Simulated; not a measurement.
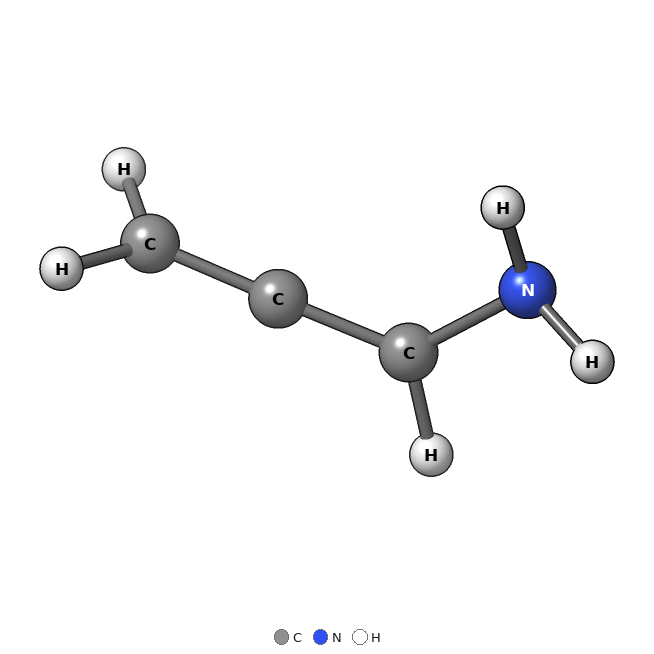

The geometry was computed by an optimisation with PBE-D4/def2-SVP. No frequency run is at hand to confirm it as a minimum. Properties computed with RKS PBE-D4/def2-SVP.

### Give the dipole moment at this level.

1.64 D.

### Estimate the dispersion correction.

−12.3 kJ/mol.

Run time: the run behind this (9 atoms in its input) needed 16 s of wall time on 2 threads of Arm Neoverse V2. The host was shared, so the time is rough. The program was a development build.
